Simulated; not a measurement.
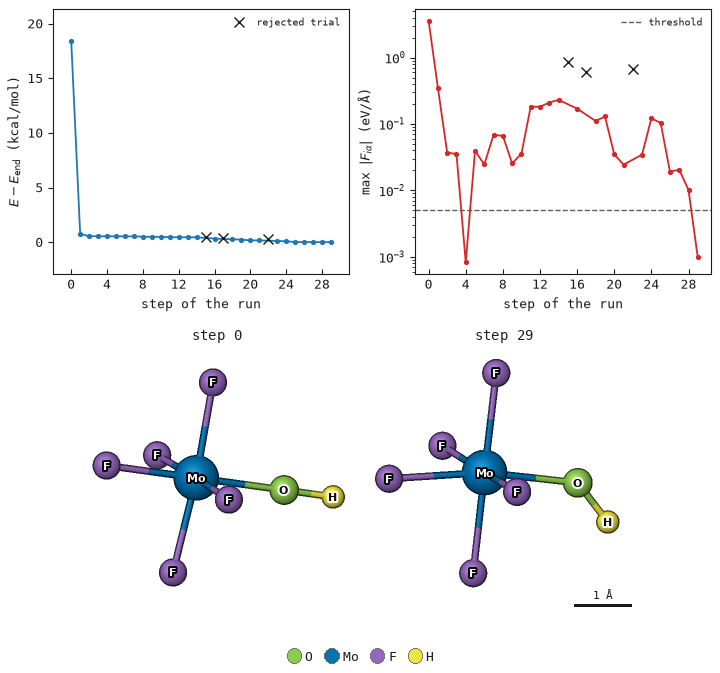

First and last geometry of a relaxation of MoHOF₅, with the history of the run. The picture is a ball-and-stick view, seen at a tilt.

The start comes from GFN2-xTB.

The calculation used an electronic-structure code, RKS PBE0-D4/def2-TZVP. Set-up: force threshold 0.005 eV/Å; at most 150 steps.

### Did the run converge, and what did it change?

It converged. The energy falls by 18.4 kcal/mol in 26 accepted moves (29 points after the start). The largest force component goes from 3.6 to 0.00098 eV/Å. The line search rejected the trial steps at points 15, 17, 22 of the run, counted from 0. The forces were under the threshold at step 4 (counted from 0), but the run went on from there. The atom that moves furthest after the best rigid fit is the H atom (0.50 Å). By element the largest moves are H 0.50 Å, F 0.25 Å, O 0.17 Å, Mo 0.10 Å. Near-neighbour distances that change, for instance: Mo–O 1.725 → 1.820 Å, F–Mo 1.754 → 1.843 Å, F–Mo 1.754 → 1.822 Å. Among the angles between lasting bonds that change: Mo–O–H 179.8° → 137.8°, O–Mo–F 180.0° → 170.5°, F–Mo–F 87.9° → 95.4°.

Run time: the PBE0-D4/def2-TZVP relaxation behind this (8 atoms in its input) took 5 min of wall time on 4 threads of Intel Xeon at 2.5 GHz. Launch command: `dft run in.yaml --threads 4 --pin off --events-out ev --progress --plain --max-ram 11315MiB`. The host was shared, and the program was a development build.
